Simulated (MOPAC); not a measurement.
**SnHBrOF2 (SMILES [OH][Sn]([F])([F])[Br]) at PM6-D3H4**

Aim: the vertical ionisation energy of SnHBrOF2 at PM6-D3H4, from 2 runs. 

Program for the calculation: MOPAC 23.2.5.

## 1. The structure to begin with

The species is SnHBrOF2 (6 atoms), meant as a singlet with charge 0. SMILES: `[OH][Sn]([F])([F])[Br]`. The shape was relaxed beforehand at PM6-D3H4. This is one conformer, not always the lowest.

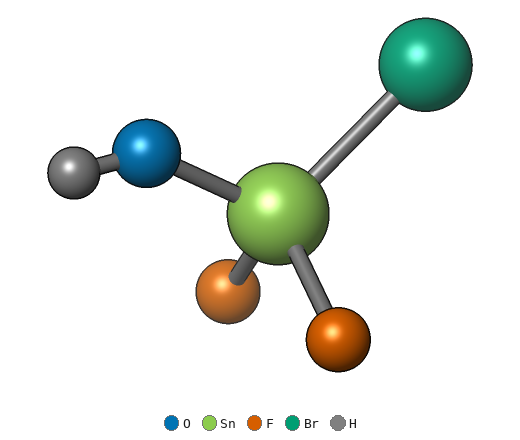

The structure, seen from a chosen angle (oxygen blue, tin green, fluorine orange, bromine teal, hydrogen grey).

## 2. The harmonic vibrations at PM6-D3H4

calc.mop

```
PM6-D3H4 FORCE THERMO(298,398,100) AUX(PRECISION=9) THREADS=1
BrF2HOSn frequencies

O     -0.261929 +1     0.068792 +1     1.412722 +1
Sn    -0.026121 +1    -0.008551 +1    -0.379103 +1
F     -1.719651 +1     0.535290 +1    -1.214369 +1
F      0.252397 +1    -1.895841 +1    -0.850231 +1
Br     1.799820 +1     1.363091 +1    -1.110617 +1
H     -0.774642 +1    -0.242450 +1     2.088484 +1
```

Started as:

```sh
$ mopac calc.mop
```

calc.out:

```text
MOPAC v23.2.5
PM6-D3H4 CALCULATION RESULTS
[...]
           Empirical Formula: H O Sn F2 Br  =     6 atoms
      MOLECULAR POINT GROUP   :   Cs
[...]
 DIPOLE           X         Y         Z       TOTAL
 POINT-CHG.    -1.466    -0.658     1.024     1.905
 HYBRID        -0.359     0.138    -0.211     0.438
 SUM           -1.824    -0.520     0.812     2.064
          GRADIENT NORM =   0.02716
[...]
          ZERO POINT ENERGY       7.824 KCAL/MOL
[...]
 FREQUENCY            89.96         Sn2 -- H 6         +24.0% ( 92.5%)      0.3%
[...]
 FREQUENCY            96.48         Sn2 -- H 6         +43.1% (277.4%)     25.0%
[...]
 FREQUENCY           598.29         Sn2 -- F 4         +47.7% ( 70.9%)     91.6%
[...]
 FREQUENCY           614.56         Sn2 -- F 3         +45.9% ( 72.1%)     94.0%
[...]
 FREQUENCY           638.09         O 1 -- H 6         +43.1% ( 92.6%)     56.5%
[...]
 FREQUENCY          2339.20         O 1 -- H 6         +52.1% (100.0%)     98.0%
[...]
   TEMP. (K)   PARTITION FUNCTION   H.O.F.    ENTHALPY  HEAT CAPACITY ENTROPY
                                   KCAL/MOL   CAL/MOLE    CAL/K/MOL  CAL/K/MOL
 298.00  VIB.     0.2669D+03                  3449.3016    18.0355    22.6774
         ROT.     0.4925D+06                   888.2803     2.9808    29.0277
         INT.     0.1315D+09                  4337.5819    21.0163    51.7051
         TRA.     0.3904D+28                  1480.4672     4.9680    42.4897
         TOT.                     -190.172    5818.0491    25.9843    94.1947
 298.00  VIB.     0.2669D+03                  3449.3016    18.0355    22.6774
         ROT.     0.4925D+06                   888.2803     2.9808    29.0277
[...]
           FORCE CONSTANT IN CARTESIAN COORDINATES (Millidynes/A)
    ATOM   CHEMICAL       X               Y               Z
   NUMBER   SYMBOL  FORCE CONSTANT  FORCE CONSTANT  FORCE CONSTANT
      1       O        3.387754        0.424149        0.702978
      2      Sn        3.300128        4.494824        4.029140
      3       F        0.422263        3.265380        0.124012
      4       F        0.426570        0.643871        2.741214
      5      Br        0.301162        0.484593        1.056735
      6       H        2.438504        0.247608        0.567089
[...]
 * JOB ENDED NORMALLY *
[...]
```

It took 0.12 s on 1 thread of Intel Xeon Platinum 8375C at 2.90GHz (Ice Lake), shared host.

## 3. The doublet cation: a single-point energy at PM6-D3H4

run.mop

```
PM6-D3H4 CHARGE=1 UHF 1SCF DISP AUX(PRECISION=6) T=10M THREADS=1
job BrF2HOSn

O     -0.261929 +1     0.068792 +1     1.412722 +1
Sn    -0.026121 +1    -0.008551 +1    -0.379103 +1
F     -1.719651 +1     0.535290 +1    -1.214369 +1
F      0.252397 +1    -1.895841 +1    -0.850231 +1
Br     1.799820 +1     1.363091 +1    -1.110617 +1
H     -0.774642 +1    -0.242450 +1     2.088484 +1
```

Started as:

```sh
$ mopac run.mop
```

run.out:

```text
MOPAC v23.2.5
PM6-D3H4 CALCULATION RESULTS
[...]
           Empirical Formula: H O Sn F2 Br  =     6 atoms
      MOLECULAR POINT GROUP   :   Cs
[...]
     SCF FIELD WAS ACHIEVED
[...]
                              SUM =         69.34225 KCAL/MOL = FINAL HEAT OF FORMATION
          TOTAL ENERGY            =      -1540.72909 EV
          ELECTRONIC ENERGY       =      -3428.88611 EV
          CORE-CORE REPULSION     =       1888.15702 EV
          COSMO AREA              =        130.06 SQUARE ANGSTROMS
          COSMO VOLUME            =        119.67 CUBIC ANGSTROMS
          IONIZATION POTENTIAL    =         17.297055 EV
          ALPHA SOMO LUMO (EV)    =        -17.322 -7.599
          BETA  SOMO LUMO (EV)    =        -17.297-10.732
          NO. OF ALPHA ELECTRONS  =         16
          NO. OF BETA  ELECTRONS  =         15
          MOLECULAR WEIGHT        =        253.5981         POINT GROUP:  Cs
[...]
                             CARTESIAN COORDINATES
   1    O       -0.261929000     0.068792000     1.412722000
   2   Sn       -0.026121000    -0.008551000    -0.379103000
   3    F       -1.719651000     0.535290000    -1.214369000
   4    F        0.252397000    -1.895841000    -0.850231000
   5   Br        1.799820000     1.363091000    -1.110617000
   6    H       -0.774642000    -0.242450000     2.088484000
           Empirical Formula: H O Sn F2 Br  =     6 atoms
      MOLECULAR POINT GROUP   :   Cs
[...]
              NET ATOMIC CHARGES AND DIPOLE CONTRIBUTIONS
  ATOM NO.   TYPE          CHARGE      No. of ELECS.   s-Pop       p-Pop       d-Pop
    1          O          -0.849559        6.8496     1.63609     5.21347
    2         Sn           1.895113        2.1049     0.91304     1.19185
    3          F          -0.452113        7.4521     1.98000     5.47211
    4          F          -0.451677        7.4517     1.98000     5.47167
    5         Br           0.449829        6.5502     1.97766     4.56878     0.00373
    6          H           0.408406        0.5916     0.59159
 DIPOLE           X         Y         Z       TOTAL
 POINT-CHG.     4.344     3.491    -0.229     5.578
 HYBRID         0.205     0.218     0.335     0.449
 SUM            4.549     3.709     0.106     5.871
[...]
                    (S**2)  =    0.752723
[...]
 * JOB ENDED NORMALLY *
[...]
```

It took 0.04 s on 1 thread of Intel Xeon Platinum 8375C at 2.90GHz (Ice Lake), shared host.

## 4. Summary of results

Level: PM6-D3H4.

| quantity | value |
| --- | --- |
| run 2, PM6-D3H4: heat of formation | -190.2 kcal/mol |
| run 2, PM6-D3H4: lowest harmonic wavenumber | 90 cm⁻¹ |
| run 2, PM6-D3H4: highest harmonic wavenumber | 2339 cm⁻¹ |
| run 2, PM6-D3H4: zero-point energy | 32.7 kJ/mol |
| doublet cation: total energy | -56.62075 Eh |
| doublet cation: HOMO energy (α spin) | -17.32 eV |
| doublet cation: dispersion energy | -2.36 kJ/mol |
| doublet cation: heat of formation | 69.3 kcal/mol |
| doublet cation: ⟨S²⟩ | 0.753 |
| vertical ionisation energy (to the doublet cation) | 11.254 eV |

**Reading.** The vertical ionisation energy comes to 11.25 eV (260 kcal/mol). All 12 modes are real, so the shape is a minimum at this level.
